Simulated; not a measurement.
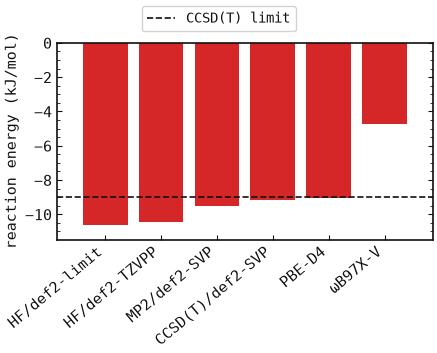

Electronic reaction energy of SiPNH₆S (NPS[SiH3]) + H₂Te ([TeH2]) → PNH₄Te (NP[TeH]) + SiH₄S ([SiH3]S) (SMILES in brackets) at several levels (functionals in def2-TZVPP unless a basis is named), isolated molecules at PBE0-D4 triple-zeta geometries, minima by their frequencies, no zero-point or thermal terms. The line is frozen-core CCSD(T) at the basis limit (MP2 extrapolated from triple and quadruple zeta, plus CCSD(T) less MP2 in a smaller set). The distance of MP2/def2-SVP and CCSD(T)/def2-SVP to the limit includes basis error. Core potentials past Kr.

> What range do the values span, the line included?

From −10.6 kJ/mol (HF/def2-limit) to −4.7 kJ/mol (ωB97X-V).

> Give the values.

```tsv
level	kJ/mol	less CCSD(T) limit
HF/def2-limit	−10.6	−1.6
HF/def2-TZVPP	−10.4	−1.4
MP2/def2-SVP	−9.5	−0.5
CCSD(T)/def2-SVP	−9.2	−0.2
PBE-D4	−9.1	−0.1
ωB97X-V	−4.7	4.3
CCSD(T) limit	−9.0	0.0
```

Note: outer-core shells are correlated without core-valence functions, which makes the correlated values less sure; spin-orbit coupling is left out, and with Te it can shift these values; one conformer of each flexible molecule.
